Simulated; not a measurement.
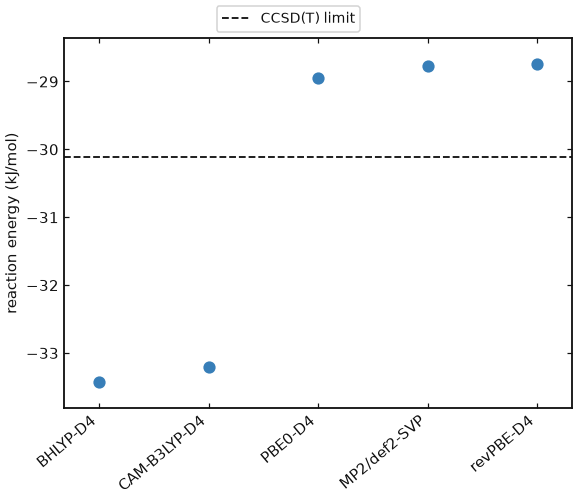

Electronic reaction energy of BSiNH₄O (N[SiH]1BO1) + H₂O (O) → BSiH₃O₂ (O[SiH]1BO1) + NH₃ (N) (SMILES in brackets) at several levels (functionals in def2-TZVPP unless a basis is named), isolated molecules at PBE0-D4 triple-zeta geometries, minima by their frequencies, no zero-point or thermal terms. The line is frozen-core CCSD(T) at the basis limit (MP2 extrapolated from triple and quadruple zeta, plus CCSD(T) less MP2 in a smaller set). The distance of MP2/def2-SVP to the limit includes basis error.

### Which level comes closest to the line (CCSD(T) limit), and which misses most?

Closest PBE0-D4 (−28.9 kJ/mol), against −30.1 kJ/mol; farthest BHLYP-D4 (−33.4 kJ/mol).

### Give the values.

| level | kJ/mol | less CCSD(T) limit |
| --- | --- | --- |
| BHLYP-D4 | −33.4 | −3.3 |
| CAM-B3LYP-D4 | −33.2 | −3.1 |
| PBE0-D4 | −28.9 | 1.2 |
| MP2/def2-SVP | −28.8 | 1.3 |
| revPBE-D4 | −28.7 | 1.4 |
| CCSD(T) limit | −30.1 | 0.0 |
